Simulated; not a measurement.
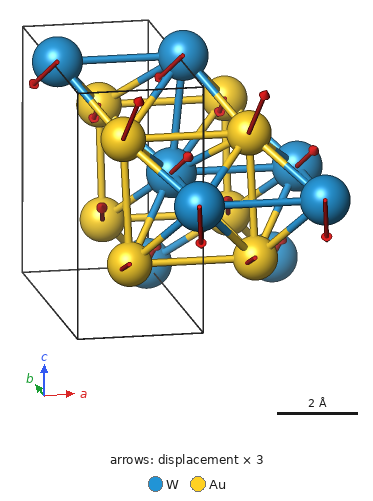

A relaxation of crystalline WAu (built on the caesium chloride_221 type) (coarse preliminary run). The starting structure is drawn; red arrows show the displacements (the part carried along by the change of the cell is left out), magnified 3 times.

A ball-and-stick model of the cell of the calculation, repeated 2 × 1 × 1 with one cell outlined, seen slightly off an axis.

Computed with DFT PBE, scalar-relativistic, plane waves, PAW. Set-up: plane-wave cutoff 420 eV; k-point mesh 8 × 4 × 4; occupations gaussian; smearing width 0.1 eV; no spin polarisation; cell and atoms relaxed; force threshold 0.015 eV/Å; at most 120 steps.

### What did the optimiser do to the structure, and how much energy did it gain?

After 8 accepted moves (9 points after the start) the energy has fallen by 494 meV per atom. The largest force component goes from 2 to 0.0022 eV/Å. Pressure: 2.78 GPa at the start and 0.06 GPa at the end. At 1 point the geometry stayed and the basis and grid were re-selected for the new cell (energy shift of 0.3 meV per atom at most each time). An Au atom moves most relative to the cell: 0.61 Å along [1 −2 3]. Largest moves by element: Au 0.61 Å, W 0.58 Å. The drawn cell changes as follows: a 3.218 → 2.847 Å (−11.5 %), b 6.598 → 6.857 Å (+3.9 %), c 6.414 → 6.855 Å (+6.9 %), α 90.3° → 95.4°, γ 91.3° → 90.0°; the volume changes by −2.2 %. Some distances before and after: Au–Au 3.075 → 4.213 Å, W–W 3.226 → 4.267 Å, Au–Au 3.222 → 4.212 Å, Au–Au 3.540 → 2.778 Å. Near contacts open: W–W (3.23 → 4.27 Å). The space group (tolerance 0.01 Å) goes from P1 (No. 1) to Pmma (No. 51). The run took 12 min on 1 thread of Arm Neoverse V2, on a shared host, peak memory 0.72 GiB.
